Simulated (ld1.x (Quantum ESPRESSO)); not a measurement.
Rb: pseudopotential generation

System: rubidium (Rb, Z = 37), core [Ar] 3d10, reference valence 4s2 4p6 4d0 5s0 5p0 (an ion of charge +1), valence charge 9.
Method: ultrasoft potential, LDA (PZ), scalar-relativistic, made with ld1.x (Quantum ESPRESSO) 7.5.

## The input
```
 &input
   title='Rb', zed=37., rel=1, dft='PZ', iswitch=3,
   config='[Kr] 4d0 5s0 5p0',
   nld=3, rlderiv=5.00, eminld=-5.0, emaxld=5.0, deld=0.02
 /
 &inputp
   pseudotype=3, tm=.true., lloc=-1, rcloc=2.10,
   nlcc=.true., new_core_ps=.true.,
   which_augfun='PSQ', rmatch_augfun_nc=.true.,
   file_pseudopw='Rb.UPF', file_wfcaegen='ae.wfc', file_wfcncgen='nc.wfc', file_beta='beta', file_chi='chi', file_wfcusgen='us.wfc'
 /
6
4S  1  0   2.00   0.00  2.30  2.55  0.0
5S  2  0   0.00   0.00  2.30  2.55  0.0
4P  2  1   6.00   0.00  2.25  2.95  0.0
5P  3  1   0.00   0.00  2.25  2.95  0.0
4D  3  2   0.00   0.00  3.40  4.60  0.0
4D  3  2   0.00   3.30  3.40  4.60  0.0
 &test
   configts(1)='4s2 4p6 4d0 5s0 5p0'
 /
```

## Input of the test run
```
 &input
   title='Rb', zed=37., rel=1, dft='PZ', iswitch=2,
   config='[Kr] 4d0 5s0 5p0'
 /
 &test
   file_pseudo='Rb.UPF', nconf=10,
   configts(1)='4s2 4p6 4d0 5s0 5p0',
   configts(2)='4s2 4p6 4d0 5s1 5p0',
   configts(3)='4s2 4p6 4d0 5s0.5 5p0',
   configts(4)='4s2 4p6 4d0 5s0 5p1',
   configts(5)='4s2 4p6 4d1 5s0 5p0',
   configts(6)='4s2 4p5 4d0 5s1 5p0',
   configts(7)='4s2 4p6 4d0.5 5s0.5 5p0',
   configts(8)='4s1 4p6 4d0 5s1 5p0',
   configts(9)='4s2 4p6 4d0 5s1 5p0', lsdts(9)=1,
   configts(10)='4s2 4p6 4d0 5s0.5 5p0', lsdts(10)=1
 /
```

Command:
```bash
ld1.x < Rb.in > Rb.out
```

## The program's output
```
     Program LD1 v.7.5
     --------------------------- All-electron run ----------------------------

     Rb
     scalar relativistic calculation

     atomic number is 37.00
     dft =PZ   lsd =0 sic =0 latt =0  beta=0.20 tr2=1.0E-14
     Exchange-correlation= PZ
                           (   1   1   0   0   0   0   0)
     mesh =1219 r(mesh) = 100.89517 a.u. xmin = -7.00 dx = 0.01250
     1 Ry =  13.60569312 eV, c = 137.03599908

     n l     nl                  e(Ry)          e(Ha)          e(eV)
     1 0     1S 1( 2.00)     -1103.6532      -551.8266    -15015.9667
     2 0     2S 1( 2.00)      -147.8311       -73.9155     -2011.3440
     2 1     2P 1( 6.00)      -131.2180       -65.6090     -1785.3124
     3 0     3S 1( 2.00)       -22.2593       -11.1297      -302.8539
     3 1     3P 1( 6.00)       -16.9321        -8.4661      -230.3736
     4 0     4S 1( 2.00)        -2.7771        -1.3885       -37.7844
     4 1     4P 1( 6.00)        -1.6017        -0.8009       -21.7925
     3 2     3D 1(10.00)        -8.0898        -4.0449      -110.0668
     4 2     4D 1( 0.00)        -0.2783        -0.1391        -3.7863
     5 0     5S 1( 0.00)        -0.4425        -0.2212        -6.0199
     5 1     5P 1( 0.00)        -0.2573        -0.1286        -3.5002

     final scf error:  1.5E-15 reached in  29 iterations

     Etot =   -5954.973836 Ry,   -2977.486918 Ha,  -81021.546568 eV

     Ekin =    6096.913027 Ry,    3048.456514 Ha,   82952.727650 eV
     Encl =  -14343.562654 Ry,   -7171.781327 Ha, -195154.111756 eV
     Eh   =    2485.576880 Ry,    1242.788440 Ha,   33817.996257 eV
     Exc  =    -193.901089 Ry,     -96.950545 Ha,   -2638.158718 eV

     normalization and overlap integrals

     s(1S/1S) =  1.000000  <r> =   0.0403  <r2> =    0.0022  r(max) =   0.0264
     s(2S/2S) =  1.000000  <r> =   0.1781  <r2> =    0.0374  r(max) =   0.1498
     s(2P/2P) =  1.000000  <r> =   0.1552  <r2> =    0.0295  r(max) =   0.1196
     s(3S/3S) =  1.000000  <r> =   0.5116  <r2> =    0.3008  r(max) =   0.4500
     s(3P/3P) =  1.000000  <r> =   0.5195  <r2> =    0.3156  r(max) =   0.4444
     s(4S/4S) =  1.000000  <r> =   1.4508  <r2> =    2.4025  r(max) =   1.2543
     s(4P/4P) =  1.000000  <r> =   1.7135  <r2> =    3.4035  r(max) =   1.4213
     s(3D/3D) =  1.000000  <r> =   0.5257  <r2> =    0.3388  r(max) =   0.3922
     s(4D/4D) =  1.000000  <r> =   3.5662  <r2> =   15.7341  r(max) =   2.5898
     s(5S/5S) =  1.000000  <r> =   4.2351  <r2> =   20.3553  r(max) =   3.6751
     s(5P/5P) =  1.000000  <r> =   5.6359  <r2> =   36.4143  r(max) =   4.7783

     ------------------------ End of All-electron run ------------------------

     --------------------- Generating US pseudopotential ---------------------

      Generating local potential from pseudized AE potential:
      Matching radius rcloc =   2.1000

      Local pseudo, rcloc= 2.094 Estimated cut-off energy=     5.45 Ry

      Computing core charge for nlcc:

       r > 0.93 : true rho core
      Core charge pseudized with two Bessel functions
      Integrated core pseudo-charge :  13.48
      Wfc-us  4S rcutus= 2.558  Estimated cut-off energy=     8.46 Ry
      Wfc-us  5S rcutus= 2.558  Estimated cut-off energy=    17.48 Ry
      Wfc-us  4P rcutus= 2.972  Estimated cut-off energy=     9.68 Ry
      Wfc-us  5P rcutus= 2.972  Estimated cut-off energy=    18.38 Ry
      Wfc-us  4D rcutus= 4.545  Estimated cut-off energy=     5.61 Ry
      Wfc-us  4D rcutus= 4.545  Estimated cut-off energy=     5.84 Ry

      Problem with multipole  5  2:  5  2 l3=  4      0.0000111
      Problem with multipole  5  2:  6  2 l3=  4      0.0000112
      Problem with multipole  6  2:  6  2 l3=  4     -0.0000814

     Q pseudized with Bessel functions
     Expected ecutrho=      73.2350 due to l1=  1   l2=  2

     ------------------- End of pseudopotential generation -------------------

     --------------------------- All-electron run ----------------------------

     Rb
     scalar relativistic calculation

     atomic number is 37.00
     dft =PZ   lsd =0 sic =0 latt =0  beta=0.20 tr2=1.0E-14
     Exchange-correlation= PZ
                           (   1   1   0   0   0   0   0)
     mesh =1219 r(mesh) = 100.89517 a.u. xmin = -7.00 dx = 0.01250
     1 Ry =  13.60569312 eV, c = 137.03599908

     n l     nl                  e(Ry)          e(Ha)          e(eV)
     1 0     1S 1( 2.00)     -1103.6532      -551.8266    -15015.9667
     2 0     2S 1( 2.00)      -147.8311       -73.9155     -2011.3440
     2 1     2P 1( 6.00)      -131.2180       -65.6090     -1785.3124
     3 0     3S 1( 2.00)       -22.2593       -11.1297      -302.8539
     3 1     3P 1( 6.00)       -16.9321        -8.4661      -230.3736
     4 0     4S 1( 2.00)        -2.7771        -1.3885       -37.7844
     4 1     4P 1( 6.00)        -1.6017        -0.8009       -21.7925
     3 2     3D 1(10.00)        -8.0898        -4.0449      -110.0668
     4 2     4D 1( 0.00)        -0.2783        -0.1391        -3.7863
     5 0     5S 1( 0.00)        -0.4425        -0.2212        -6.0199
     5 1     5P 1( 0.00)        -0.2573        -0.1286        -3.5002

     final scf error:  1.5E-15 reached in  29 iterations

     Etot =   -5954.973836 Ry,   -2977.486918 Ha,  -81021.546568 eV

     Ekin =    6096.913027 Ry,    3048.456514 Ha,   82952.727650 eV
     Encl =  -14343.562654 Ry,   -7171.781327 Ha, -195154.111756 eV
     Eh   =    2485.576880 Ry,    1242.788440 Ha,   33817.996257 eV
     Exc  =    -193.901089 Ry,     -96.950545 Ha,   -2638.158718 eV

     normalization and overlap integrals

     s(1S/1S) =  1.000000  <r> =   0.0403  <r2> =    0.0022  r(max) =   0.0264
     s(2S/2S) =  1.000000  <r> =   0.1781  <r2> =    0.0374  r(max) =   0.1498
     s(2P/2P) =  1.000000  <r> =   0.1552  <r2> =    0.0295  r(max) =   0.1196
     s(3S/3S) =  1.000000  <r> =   0.5116  <r2> =    0.3008  r(max) =   0.4500
     s(3P/3P) =  1.000000  <r> =   0.5195  <r2> =    0.3156  r(max) =   0.4444
     s(4S/4S) =  1.000000  <r> =   1.4508  <r2> =    2.4025  r(max) =   1.2543
     s(4P/4P) =  1.000000  <r> =   1.7135  <r2> =    3.4035  r(max) =   1.4213
     s(3D/3D) =  1.000000  <r> =   0.5257  <r2> =    0.3388  r(max) =   0.3922
     s(4D/4D) =  1.000000  <r> =   3.5662  <r2> =   15.7341  r(max) =   2.5898
     s(5S/5S) =  1.000000  <r> =   4.2351  <r2> =   20.3553  r(max) =   3.6751
     s(5P/5P) =  1.000000  <r> =   5.6359  <r2> =   36.4143  r(max) =   4.7783

     ------------------------ End of All-electron run ------------------------

     Computing logarithmic derivative in   4.99207
     Computing logarithmic derivative in   4.99207
     Computing the partial wave expansion
     R is outside the sphere for l=    0 j= 0.00
     R is outside the sphere for l=    0 j= 0.00
     R is outside the sphere for l=    1 j= 0.00
     R is outside the sphere for l=    1 j= 0.00
     R is outside the sphere for l=    2 j= 0.00
     R is outside the sphere for l=    2 j= 0.00

     ---------------------- Testing the pseudopotential ----------------------

     Rb
     scalar relativistic calculation

     atomic number is 37.00   valence charge is  9.00
     dft =PZ   lsd =0 sic =0 latt =0  beta=0.20 tr2=1.0E-14
     mesh =1219 r(mesh) = 100.89517 xmin = -7.00 dx = 0.01250

     n l     nl             e AE (Ry)        e PS (Ry)    De AE-PS (Ry)
     1 0     4S   1( 2.00)       -2.77710       -2.77710       -0.00000
     2 1     4P   1( 6.00)       -1.60172       -1.60172       -0.00000
     3 2     4D   1( 0.00)       -0.27829       -0.27829        0.00000
     2 0     5S   1( 0.00)       -0.44245       -0.44245       -0.00000
     3 1     5P   1( 0.00)       -0.25726       -0.25726       -0.00000

     eps = 3.3E-15  iter =  4

     Etot =   -5954.973836 Ry,   -2977.486918 Ha,  -81021.546568 eV
     Etotps =   -86.563988 Ry,     -43.281994 Ha,   -1177.763052 eV

     Ekin =       8.908452 Ry,       4.454226 Ha,     121.205665 eV
     Encl =     -91.349656 Ry,     -45.674828 Ha,   -1242.875389 eV
     Ehrt =      35.442392 Ry,      17.721196 Ha,     482.218302 eV
     Ecxc =     -46.977937 Ry,     -23.488968 Ha,    -639.167389 eV
     (Ecc =     -37.537510 Ry,     -18.768755 Ha,    -510.723845 eV)
     Epseu=       7.412762 Ry,       3.706381 Ha,     100.855758 eV

     ---------------------- End of pseudopotential test ----------------------
```

## Output of the test run (extracts)
```
     ---------------------- Testing the pseudopotential ----------------------

     Rb
     scalar relativistic calculation

     atomic number is 37.00   valence charge is  9.00
     dft =PZ   lsd =0 sic =0 latt =0  beta=0.20 tr2=1.0E-14
     mesh =1219 r(mesh) = 100.89517 xmin = -7.00 dx = 0.01250

     n l     nl             e AE (Ry)        e PS (Ry)    De AE-PS (Ry)
     1 0     4S   1( 2.00)       -2.77710       -2.77710       -0.00000
     2 1     4P   1( 6.00)       -1.60172       -1.60172       -0.00000
     3 2     4D   1( 0.00)       -0.27829       -0.27829        0.00000
     2 0     5S   1( 0.00)       -0.44245       -0.44245       -0.00000
     3 1     5P   1( 0.00)       -0.25726       -0.25726       -0.00000

     eps = 3.3E-15  iter =  4

     Etot =   -5954.973836 Ry,   -2977.486918 Ha,  -81021.546568 eV
     Etotps =   -86.563988 Ry,     -43.281994 Ha,   -1177.763052 eV

     Ekin =       8.908452 Ry,       4.454226 Ha,     121.205665 eV
     Encl =     -91.349656 Ry,     -45.674828 Ha,   -1242.875389 eV
     Ehrt =      35.442392 Ry,      17.721196 Ha,     482.218303 eV
     Ecxc =     -46.977937 Ry,     -23.488968 Ha,    -639.167389 eV
     (Ecc =     -37.537510 Ry,     -18.768755 Ha,    -510.723845 eV)
     Epseu=       7.412762 Ry,       3.706381 Ha,     100.855758 eV

     ---------------------- End of pseudopotential test ----------------------
```

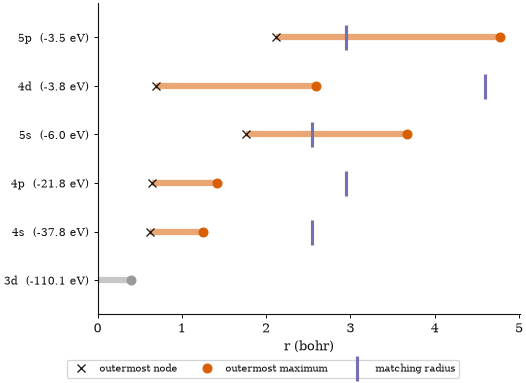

Fig. 1: Outer shells of the all-electron reference atom: each bar runs from the outermost node (or the nucleus) to the outermost maximum of u(r); the tick is the radius chosen for the pseudo-wave. Shells without a tick have no pseudo-wave of their own. Levels, nodes and maxima are from ld1.x, scalar-relativistic.

- Radii against the shells: 4s: 2.55 bohr, outside the maximum; 4p: 2.95 bohr, outside the maximum; 5s: 2.55 bohr, between node and maximum; 4d: 4.60 bohr, outside the maximum; 5p: 2.95 bohr, between node and maximum. The p channel couldn't be tested for ghost states or cutoffs, since the overlap operator isn't positive definite there.

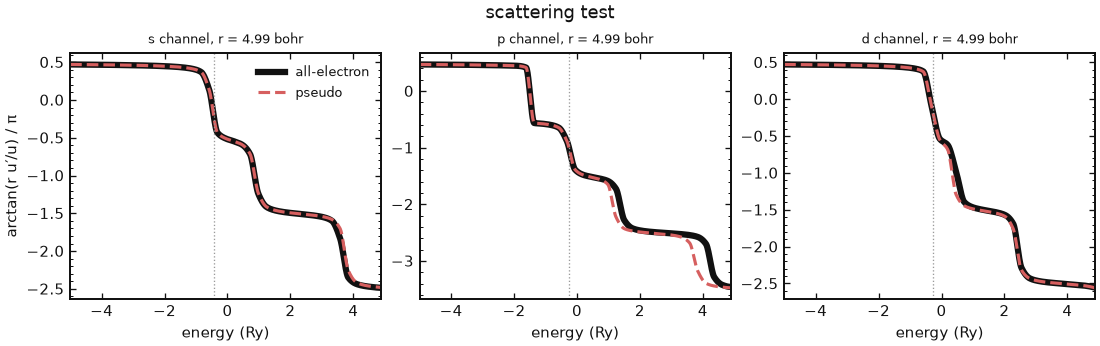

Fig. 2: Unwrapped phase arctan(r u′/u) in units of π against energy, all-electron (solid) and pseudo (dashed); the pseudo phase is matched to the all-electron one at the reference energy. Here u = r R(r). A near-vertical step is a level narrower than the spacing of the points behind the curves. The dotted line marks the reference energy of the channel.

- First channel to depart above its reference energy: the d channel: its phase error passes 0.05 rad 0.3 Ry above its reference energy, against 1.0 Ry for p.
- Range over which the phases agree within 0.05 rad: s: up to about 3.3 Ry; p: up to about 0.7 Ry; d: up to about 0.0 Ry. The potential isn't sound: its overlap operator has a negative eigenvalue, -1.

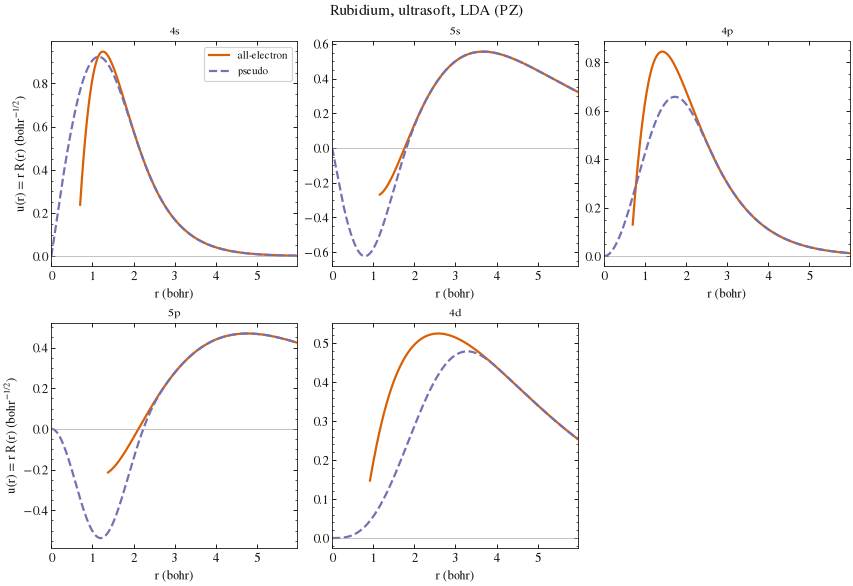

Fig. 3: Pseudo-waves (dashed) against the all-electron radial functions (solid). The innermost oscillations of some all-electron curves aren't drawn. Reference configuration 4s2 4p6 4d0 5s0 5p0.

- Matching radii: 4s at 2.55 bohr; 5s at 2.55 bohr; 4p at 2.95 bohr; 5p at 2.95 bohr; 4d at 4.60 bohr. The curves merge smoothly, so the plot gives these only roughly.
- Nodes of the pseudo-waves: 4s has no node; 5s has a node at about 1.8 bohr; 4p has no node; 5p has a node at about 2.2 bohr; 4d has no node. A node in 5s and 5p is allowed, since a lower shell of the same l is also in the valence.

## Key numbers

- outcome: generated, but the overlap operator is not positive, so unusable
- configuration tests: test run stopped at test 1 of 9 (negative rho)
- lowest eigenvalue of the overlap operator S in a Bessel basis (separate test): -1 (p channel); it is negative, so in a basis up to 400 Ry S is not positive definite
- density cutoff estimated by the generator: 73 Ry
- range over which the phases arctan(r u′/u) at the test radius agree within 0.05 rad (a looser test near the poles than one of phase shifts): s: up to about 3.3 Ry; p: up to about 0.7 Ry; d: up to about 0.0 Ry
- hardware: 1 CPU thread, shared host
- wall time: 1.3 s

## Notes

The p channel couldn't be tested for ghost states or cutoffs, since the overlap operator isn't positive definite there.
